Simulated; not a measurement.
# Where the states of liquid diethyl ether at 340 K lie

Liquid diethyl ether at 340 K. The cell, 90 atoms, is a snapshot of molecular dynamics with a classical force field. A PBE calculation by the program (a plane-wave cutoff of 420 eV and the Γ point alone). The curves show what each element contributes.

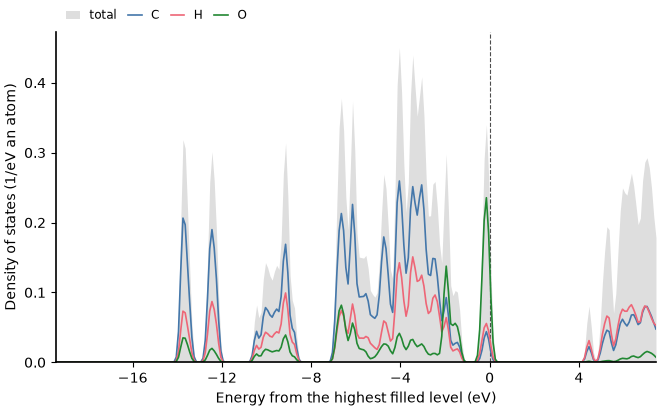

The gap between the highest filled and the lowest empty level is 4.4 eV. Only the Γ point was run; other k-points may narrow this a little. The uppermost 1.5 eV of filled states are mostly O p (about 65 %), then H s (20 %) and C p (15 %). In the first eV above the gap, H s has the largest share (about 35 %). The coloured curves come from projections on atomic orbitals, which miss part of the empty states. PBE as a rule gives too small a gap. This cell is one sample of the disorder; single levels at the edges of the gap, and with them its width, differ from sample to sample.

The run (SCF and DOS, PBE+D3(BJ), H10C4O, 90 atoms, k-mesh 1×1×1, cutoff 420 eV) took 6.6 s on 4 threads of Arm Neoverse V2, shared host.
